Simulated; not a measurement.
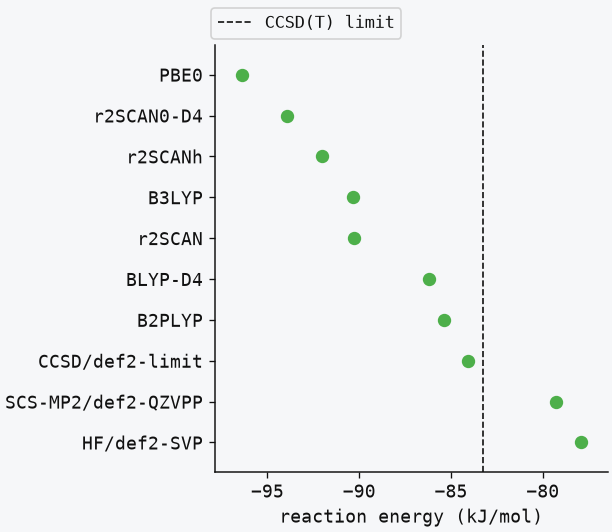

Electronic reaction energy of InSiH₃OF₂ ([F][In]([F])[O][SiH3]) + H₂Se ([SeH2]) → InHSeF₂ ([F][In]([F])[SeH]) + SiH₄O (O[SiH3]) (SMILES in brackets) at several levels (functionals in def2-TZVPP unless a basis is named), isolated molecules at PBE0-D4 triple-zeta geometries, minima by their frequencies, no zero-point or thermal terms. The line is frozen-core CCSD(T) at the basis limit (MP2 extrapolated from triple and quadruple zeta, plus CCSD(T) less MP2 in a smaller set). B2PLYP holds a correlation term that converges slowly with the basis, so part of the distance to the limit is basis error. No dispersion term is added to PBE0, r2SCANh, B3LYP, r2SCAN and B2PLYP. The distance of SCS-MP2/def2-QZVPP and HF/def2-SVP to the limit includes basis error. Core potentials past Kr.

Question: Which level comes closest to the line (CCSD(T) limit), and which misses most?

Answer: Closest CCSD/def2-limit (−84.1 kJ/mol), against −83.3 kJ/mol; farthest PBE0 (−96.4 kJ/mol).

Question: What do zero-point energy and temperature add?

Answer: Zero-point change 10.3 kJ/mol; at 298.15 K and 1 bar the CCSD(T) limit plus thermal terms gives an enthalpy of reaction of −75.1 and a free energy of −73.3 kJ/mol (harmonic PBE0-D4 modes, ideal gas).

Note: no scalar relativity up to krypton; outer-core shells are correlated without core-valence functions, which makes the correlated values less sure; spin-orbit coupling is left out, and with In it can shift these values; one conformer of each flexible molecule.
